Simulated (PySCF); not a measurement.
# Fm⁷²⁺: atomic calculation

Fm⁷²⁺, configuration 1s2 2s2 2p6 3s2 3p6 3d10, multiplicity 1. Computed at this level: unrestricted HF, even-tempered 16s10p7d4f3g, non-relativistic, point nucleus (PySCF).

Input file:
```python
from pyscf import gto, scf, dft, mp, cc
mol = gto.M(atom="Fm 0 0 0", charge=72, spin=0, symmetry="D2h",
            basis=gto.etbs([(0, 16, 24, 2.5), (1, 10, 31, 2.5), (2, 7, 31, 2.5), (3, 4, 120, 2.7), (4, 3, 190, 2.7)]))
mf = scf.UHF(mol)
mf.irrep_nelec = {'Ag': (5, 5), 'B1g': (1, 1), 'B2g': (1, 1), 'B3g': (1, 1), 'B1u': (2, 2), 'B2u': (2, 2), 'B3u': (2, 2)}
mf.kernel()
```

The script is an equivalent of what the driver set up; the driver started from orbitals of its own, so the log can be shorter than this script's would be, and it computed the properties (radii, ⟨L²⟩, response) afterwards. It held the occupations shell by shell, which the script's counts by irreducible representation don't always enforce.

Hardware: 1 CPU thread, shared host.

Log (extracts):
```
damping factor = 0
level_shift factor = 0
DIIS = <class 'pyscf.scf.diis.CDIIS'>
diis_start_cycle = 1
diis_space = 10
diis_damp = 0
SCF conv_tol = 1e-09
SCF conv_tol_grad = None
number electrons alpha = 14  beta = 14
cycle= 1 E= -26408.3592403207  delta_E= -1.46e-11  |g|= 3.17e-07  |ddm|= 9.4e-08
converged SCF energy = -26408.3592403207  <S^2> = -1.7763568e-14  2S+1 = 1
```

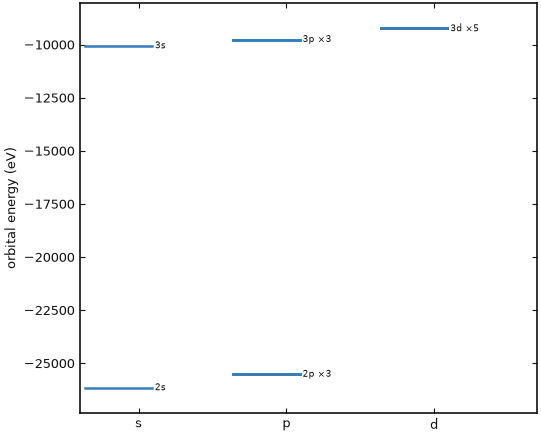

**Figure 1.** Orbital energies of the mean field, from the top down to −26.15 keV, by angular momentum; ×n counts the orbitals under one label. The highest filled orbital is 3d at −9233 eV, the lowest empty one s at −4757 eV.

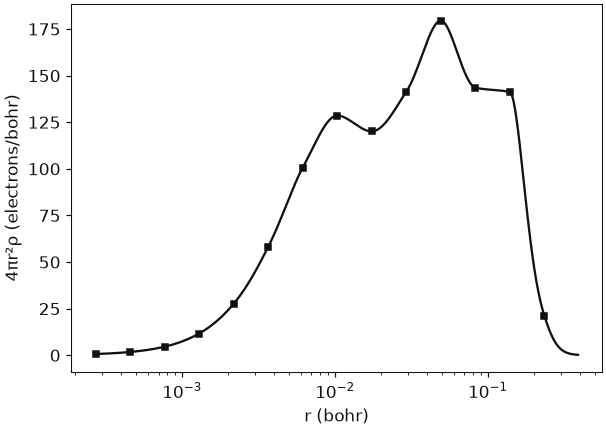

**Figure 2.** Spherically averaged radial density 4πr²ρ of the mean field; markers are the stored points, which are sparse, and the line is a monotone interpolation between them. The largest stored value is 179 electrons/bohr at r = 0.049 bohr. Root-mean-square radii of the shells: 1s 0.0175, 2p 0.0582, 2s 0.0680, 3d 0.133, 3p 0.154, 3s 0.162 bohr.

Summary:

```tsv
quantity	value
outcome	converged
total energy	−26408.3592 hartree
kinetic energy	26413.6446 hartree
−E/T (1 by the virial theorem at the basis-set limit)	0.9998
static polarisability	0.000376 bohr³
C₆ of the like pair	2.56×10⁻⁵ hartree bohr⁶
SCF iterations	1
CPU time	15 s (integrals apart)
```

Notes:

Relativity is left out, which matters for an atom this heavy.
